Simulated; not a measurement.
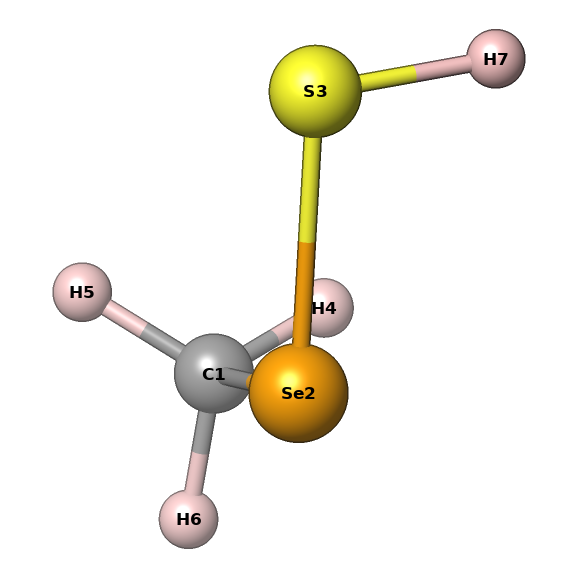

C1 lies behind Se2. The molecule seen a little off the Se2–C1 bond, Se2 in front. Distant atoms are faded towards the background colour. The geometry was computed by an optimisation with PBE0-D4/def2-TZVP. No frequency run is at hand to confirm it as a minimum.

**What is the torsion angle S3–Se2–C1–H4? The sign is positive where the front bond must turn clockwise to cover the back bond.**

66°, synclinal (gauche).

Cost: the PBE0-D4/def2-TZVP relaxation behind this (7 atoms in its input) took 28 s of wall time on 2 threads of Arm Neoverse V1. The host was shared, so the time is rough. The program was a development build.
